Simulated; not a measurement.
**Single-point calculation, with input and output: Cs**

- system: Cs (P6/mmm, 3 atoms in the cell)
- method: DFT, PBE, plane waves, PAW, no spin polarisation

Figures and captions count atoms from 1; the log counts them from 0 in places.

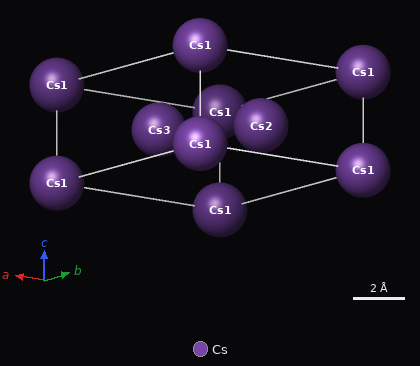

The input geometry (spheres-only view of the cell of the calculation, seen at an oblique angle; atoms are numbered from 1 in the order of the input).

## Input
```yaml
crystal:
  lattice:
    - [7.0100895119, 0.0, 0.0]
    - [-3.5050447559, 6.0709156001, 0.0]
    - [0.0, 0.0, 4.1691985528]
  atoms:
    - { symbol: Cs, position: [0.0, 0.0, 0.0] }
    - { symbol: Cs, position: [0.3333333333, 0.6666666667, 0.5] }
    - { symbol: Cs, position: [0.6666666667, 0.3333333333, 0.5] }
kpoints:
  mp_grid: { grid: [4, 4, 6] }
  band_path:
    path:
      - [0.0, 0.0, 0.0]
      - [0.5, 0.0, 0.0]
      - [0.3333333333, 0.3333333333, 0.0]
      - [0.0, 0.0, 0.0]
      - [0.0, 0.0, 0.5]
      - [0.5, 0.0, 0.5]
      - [0.3333333333, 0.3333333333, 0.5]
      - [0.0, 0.0, 0.5]
      - [0.5, 0.0, 0.5]
    npoints: 8
scf:
  occupations: { method: fermi_dirac, width: 0.08 }
hamiltonian:
  xc: pbe
  pseudopotentials: { kind: paw }
output:
  forces: true
  stress: true
  eigenvalues: true
  populations: true
  write_density: true
  write_potential: true
  elf: true
  volumetric_format: npy
accuracy: high
basis:
  ecutrho_ratio: 12
```

Hardware: 1 thread of Arm Neoverse V1, 24 GiB of memory available, shared host.

Launched with:
```bash
dft run input.yaml --threads 1 --pin off --max-ram 3072MiB --backend cpu --events-out ev --progress --plain --runs-dir out
```

## Output
```
Engine: dft, aarch64-unknown-linux-gnu
Pseudopotentials: kind: paw
Pseudopotential: Cs, paw, valence charge 9, recommended cutoff 420 eV (normal), Cs.paw
Functional definition: PBE
  parameter kappa = 0.804
  parameter beta = 0.06672455060314922
  exchange = pbe_x(kappa = kappa, mu = beta*pi^2/3)
  correlation = pbe_c(beta = beta)
Crystal: 3 atoms, lattice volume = 177.431 Å³
Basis set: ecut = 420 eV, 3463 PW (Γ), exchange–correlation on 192×192×120 points (8 copies of the dense FFT grid, shifted against one another)
Bands: 18, of which v1, the nominal top of the filled ones, is band 14 counted from 1 (13 counted from 0)
Symmetry: 24 space group operations
Space group: P6/mmm (ITA 191), of the structure as read, at distance tolerance 5.6e-5 Å
k-points: 16 of 96
Non-local potential: Cs, projectors of the file, l = 0: 3, l = 1: 2, l = 2: 2, l = 3: 2
PAW form: soft (Blöchl's): semilocal exchange-correlation on the pseudo side does not see the compensation charge
PAW one-centre angular grid: Cs, 194 points (default); XC on 64 Gauss nodes
Initial density: superposition of atomic densities (neutral atoms: chi_scale 0, normalization atom), corrected by the library's trained network
Initial wavefunctions: pseudopotential atomic-orbital guess
Functional: x = pbe(κ = 0.804, μ = 0.2195149727645171), c = pbe(β = 0.06672455060314922)
SCF iter   1: F=—  HF=-17011.045066 eV  |F-HF|=—  |Δ(HF+E_count)|=         —  Δρ=1.27e-3  dr2=4.17e-3  ethr=1.77e-3  ⟨swp⟩=6.4  Hψ=1552  notcnv=0
preconditioner: auto → Kerker (q_TF=auto, 1.993 Å⁻¹)  [metal: Δε(μ)=0.052 eV  Ē_g=10.043 eV  σ=0.080 eV  W_gap=0.16  n_scr=26 (ndim 8)  ℏωp=12.8 eV  f_vac=0.000  D(μ)=4.78/eV (n_scr^D=32)]
SCF iter   2: F=—  HF=-17011.045192 eV  |F-HF|=—  |Δ(HF+E_count)|=   1.26e-4  Δρ=7.13e-4  dr2=1.50e-3  ethr=1.54e-5  ⟨swp⟩=2.7  Hψ=659  notcnv=0
SCF iter   3: F=—  HF=-17011.045528 eV  |F-HF|=—  |Δ(HF+E_count)|=   3.36e-4  Δρ=2.60e-4  dr2=2.97e-4  ethr=5.54e-6  ⟨swp⟩=1.7  Hψ=353  notcnv=0
SCF iter   4: F=—  HF=-17011.045590 eV  |F-HF|=—  |Δ(HF+E_count)|=   6.18e-5  Δρ=7.52e-5  dr2=2.10e-5  ethr=1.10e-6  ⟨swp⟩=2.2  Hψ=383  notcnv=0
SCF iter   5: F=—  HF=-17011.045572 eV  |F-HF|=—  |Δ(HF+E_count)|=   1.75e-5  Δρ=1.36e-5  dr2=8.54e-7  ethr=7.76e-8  ⟨swp⟩=2.8  Hψ=505  notcnv=0
SCF iter   6: F=—  HF=-17011.045572 eV  |F-HF|=—  |Δ(HF+E_count)|=   3.13e-7  Δρ=4.35e-6  dr2=1.56e-7  ethr=3.16e-9  ⟨swp⟩=2.8  Hψ=488  notcnv=0
iter 7 met the thresholds in force, and the SCF goes on for the forces or the stress (scf.convergence.dr2_threshold)
SCF iter   7: F=-17011.045572 eV  HF=-17011.045572 eV  |F-HF|=3.38e-9  |Δ(HF+E_count)|=   1.99e-8  Δρ=1.44e-6  dr2=9.23e-9  ethr=3.70e-10  ⟨swp⟩=10.1  Hψ=2027  notcnv=0
SCF iter   8: F=—  HF=-17011.045572 eV  |F-HF|=—  |Δ(HF+E_count)|=  1.96e-10  Δρ=3.87e-7  dr2=7.28e-10  ethr=3.42e-11  ⟨swp⟩=2.8  Hψ=502  notcnv=0
SCF iter   9: F=-17011.045572 eV  HF=-17011.045572 eV  |F-HF|=1.09e-11  |Δ(HF+E_count)|=    0.00e0  Δρ=8.38e-8  dr2=1.38e-11  ethr=1.00e-12  ⟨swp⟩=4.9  Hψ=1602  notcnv=0
SCF 1 converged in 9 iterations: F = -17011.045572 eV  dr2 = 1.38e-11
  greatest PAW one-centre occupation: 0.935 electrons in one spin orbital (limit 2), on the Cs atom at site 0 (counted from 0), in its partial waves of l = 0
NSCF: frozen V_eff on 65 k-points
SCF converged after 9 iterations
Free energy (F): -17011.045572 eV
Harris-Foulkes:  -17011.045572 eV  (|F-HF|=1.09e-11)
Internal energy: -17010.948309 eV  (E = F + TS)
E sigma→0 (E₀):  -17010.996941 eV
Entropy (-TS):   -0.097263 eV (-32.421 meV/atom)
Fermi energy:    6.208469 eV
--- Per-component energies (eV) ---
  E_band       = -166.387410
  E_kinetic    = 428.908970
  E_local      = -781.789986  (includes V_loc(G=0)·N_el)
  E_nonlocal   = 91.862532
  E_hartree    = 268.235738
  E_xc         = -522.461957
  E_vxc        = -378.987718  (∫ρ·V_xc dr)
  E_paw        = -15200.710305  (= ΣΔE_a)
  E_vpaw       = -62.852665  (= ΣTr[D̂ρ^β])
  E_aug_tail   = 0.000000  (compensation charges beyond the density's cutoff)
  E_ewald      = -1294.993302
  E_smearing   = -0.097263  (= −TS)
  E_closure    = 0.000000  (closes the sum)
  Σ components = -17011.045572   (vs F -17011.045572, Δ=0.00e0)
--- Forces (eV/Å), atoms counted from 1 ---
  atom   1  Cs     0.00000000    -0.00000000     0.00000000
  atom   2  Cs     0.00000000    -0.00000000     0.00000000
  atom   3  Cs    -0.00000000     0.00000000     0.00000000
  max |Σ_I F_I| component: 1.73e-18 eV/Å
--- Stress (GPa, compression-positive) ---
        3.512296       0.000000       0.000000
        0.000000       3.512296       0.000000
        0.000000       0.000000       3.516229
  P = ⅓ Tr σ = 3.5136 GPa (35.136 kbar)
--- Band table (eV; the first three rows and the last of 16) ---
  k-point 0: bands = ["-17.6154", "-17.4719", "-17.4222", "-4.7878", "-4.7878", "-4.5391", "-4.5391", "-4.1264", "-3.9369", "-3.9369", "-3.9090", "-3.8891", "4.0552", "6.4322", "7.5708", "7.5708", "7.6208", "7.6208"]
  k-point 1: bands = ["-17.5967", "-17.4572", "-17.4096", "-4.7572", "-4.7572", "-4.4815", "-4.4815", "-4.3323", "-4.1242", "-4.1024", "-3.9507", "-3.9507", "4.4960", "7.0016", "7.1324", "7.1324", "7.3984", "7.3984"]
  k-point 2: bands = ["-17.5582", "-17.4276", "-17.3847", "-4.7040", "-4.6944", "-4.6944", "-4.5490", "-4.4585", "-4.3389", "-4.3389", "-4.0042", "-4.0042", "5.5130", "6.4104", "6.4104", "6.9289", "6.9289", "7.5983"]
  k-point 15: bands = ["-17.4971", "-17.4551", "-17.3723", "-4.9579", "-4.8589", "-4.7392", "-4.5448", "-4.4921", "-4.2223", "-4.1946", "-4.1488", "-3.9775", "5.8013", "6.3673", "6.8154", "7.0236", "7.0883", "7.6150"]
--- Löwdin populations: 3 sites ---
  site symbol       q [e]
     0     Cs      8.9512
     1     Cs      8.7017
     2     Cs      8.7017
  spilling = 0.023901 (of n_electrons = 27.000000)
```

## File rho_z.tsv
```
# z_ang	rho[e/angstrom^3]
# format = dft-planar-average/11
# lattice	7.010089512	-0.000000000	0.000000000
# lattice	-3.505044756	6.070915600	0.000000000
# lattice	0.000000000	0.000000000	4.169198553
# sites	3
# site	55	0.000000000	0.000000000	0.000000000
# site	55	0.000000000	4.047277067	2.084599276
# site	55	3.505044756	2.023638533	2.084599276
0.000000	1.234815e-1
0.069487	1.235870e-1
0.138973	1.238590e-1
0.208460	1.241673e-1
0.277947	1.243090e-1
0.347433	1.240372e-1
0.416920	1.231123e-1
0.486406	1.213715e-1
0.555893	1.188005e-1
0.625380	1.155900e-1
0.694866	1.121528e-1
0.764353	1.090931e-1
0.833840	1.071306e-1
0.903326	1.069950e-1
0.972813	1.093095e-1
1.042300	1.144773e-1
1.111786	1.225886e-1
1.181273	1.333699e-1
1.250760	1.461904e-1
1.320246	1.601320e-1
1.389733	1.741211e-1
1.459219	1.870994e-1
1.528706	1.982021e-1
1.598193	2.068962e-1
1.667679	2.130404e-1
1.737166	2.168551e-1
1.806653	2.188181e-1
1.876139	2.195250e-1
1.945626	2.195560e-1
2.015113	2.193771e-1
2.084599	2.192840e-1
2.154086	2.193771e-1
2.223573	2.195560e-1
2.293059	2.195250e-1
2.362546	2.188181e-1
2.432032	2.168551e-1
2.501519	2.130404e-1
2.571006	2.068962e-1
2.640492	1.982021e-1
2.709979	1.870994e-1
2.779466	1.741211e-1
2.848952	1.601320e-1
2.918439	1.461904e-1
2.987926	1.333699e-1
3.057412	1.225886e-1
3.126899	1.144773e-1
3.196386	1.093095e-1
3.265872	1.069950e-1
3.335359	1.071306e-1
3.404845	1.090931e-1
3.474332	1.121528e-1
3.543819	1.155900e-1
3.613305	1.188005e-1
3.682792	1.213715e-1
3.752279	1.231123e-1
3.821765	1.240372e-1
3.891252	1.243090e-1
3.960739	1.241673e-1
4.030225	1.238590e-1
4.099712	1.235870e-1
```

## File v_z.tsv
```
# z_ang	v_es[eV]	v_tot[eV]
# format = dft-planar-average/11
# xc	pbe
# density_cutoff_ev	5040
# datasets	Cs=:simpson_from_first_knot:soft
# lattice	7.010089512	-0.000000000	0.000000000
# lattice	-3.505044756	6.070915600	0.000000000
# lattice	0.000000000	0.000000000	4.169198553
# sites	3
# site	55	0.000000000	0.000000000	0.000000000
# site	55	0.000000000	4.047277067	2.084599276
# site	55	3.505044756	2.023638533	2.084599276
0.000000	4.359361e0	-2.702856e0
0.069487	4.360948e0	-2.680914e0
0.138973	4.365668e0	-2.621800e0
0.208460	4.373385e0	-2.550087e0
0.277947	4.384065e0	-2.487214e0
0.347433	4.397869e0	-2.432012e0
0.416920	4.415290e0	-2.379016e0
0.486406	4.436979e0	-2.326499e0
0.555893	4.463416e0	-2.275566e0
0.625380	4.494073e0	-2.231036e0
0.694866	4.526394e0	-2.199086e0
0.764353	4.554399e0	-2.189272e0
0.833840	4.566491e0	-2.214831e0
0.903326	4.539445e0	-2.298810e0
0.972813	4.443411e0	-2.469464e0
1.042300	4.258236e0	-2.743764e0
1.111786	3.982747e0	-3.120427e0
1.181273	3.635173e0	-3.579710e0
1.250760	3.247019e0	-4.090971e0
1.320246	2.853065e0	-4.620602e0
1.389733	2.479804e0	-5.141310e0
1.459219	2.141954e0	-5.636094e0
1.528706	1.846054e0	-6.093245e0
1.598193	1.593136e0	-6.505477e0
1.667679	1.381087e0	-6.868810e0
1.737166	1.206639e0	-7.181861e0
1.806653	1.066728e0	-7.445718e0
1.876139	9.591475e-1	-7.661148e0
1.945626	8.826761e-1	-7.824953e0
2.015113	8.368398e-1	-7.927714e0
2.084599	8.215576e-1	-7.962278e0
2.154086	8.368398e-1	-7.927714e0
2.223573	8.826761e-1	-7.824953e0
2.293059	9.591475e-1	-7.661148e0
2.362546	1.066728e0	-7.445718e0
2.432032	1.206639e0	-7.181861e0
2.501519	1.381087e0	-6.868810e0
2.571006	1.593136e0	-6.505477e0
2.640492	1.846054e0	-6.093245e0
2.709979	2.141954e0	-5.636094e0
2.779466	2.479804e0	-5.141310e0
2.848952	2.853065e0	-4.620602e0
2.918439	3.247019e0	-4.090971e0
2.987926	3.635173e0	-3.579710e0
3.057412	3.982747e0	-3.120427e0
3.126899	4.258236e0	-2.743764e0
3.196386	4.443411e0	-2.469464e0
3.265872	4.539445e0	-2.298810e0
3.335359	4.566491e0	-2.214831e0
3.404845	4.554399e0	-2.189272e0
3.474332	4.526394e0	-2.199086e0
3.543819	4.494073e0	-2.231036e0
3.613305	4.463416e0	-2.275566e0
3.682792	4.436979e0	-2.326499e0
3.752279	4.415290e0	-2.379016e0
3.821765	4.397869e0	-2.432012e0
3.891252	4.384065e0	-2.487214e0
3.960739	4.373385e0	-2.550087e0
4.030225	4.365668e0	-2.621800e0
4.099712	4.360948e0	-2.680914e0
```

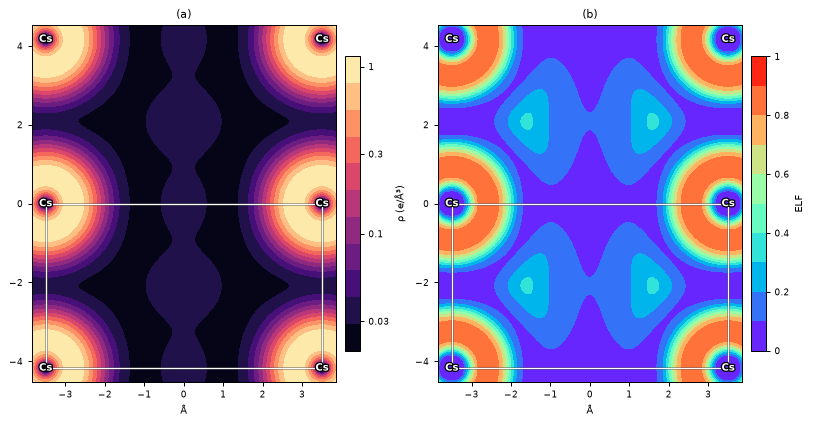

(a) valence charge density (pseudo); (b) electron localisation function on the (100) plane of the conventional cell. The section cuts through Cs sites. Cs–Cs (4.17 Å): ρ at the midpoint is about 0.03 e/Å³; the ELF is about 0 at the midpoint (no localised pair between them). Away from the nuclei the density in this plane falls to 0.03 e/Å³ at its lowest. The strong features right at Cs lie inside the PAW spheres (semicore, d or f shells) and say nothing about bonding. In a PAW calculation such maps are meaningful between the atoms, not at the nuclei.

## Summary

- outcome: converged
- space group (tolerance 0.01 Å): P6/mmm (191)
- electrons treated: 27
- free energy: −17011.0456 eV
- Fermi energy: 6.208 eV
- pressure: 3.51 GPa
- largest force (length of the vector): under 0.001 eV/Å
- wall time: 12 s
- peak memory: 0.84 GiB

## Remarks

Settings chosen away from the usual ones: accuracy = "high", basis.ecutrho_ratio = 12.
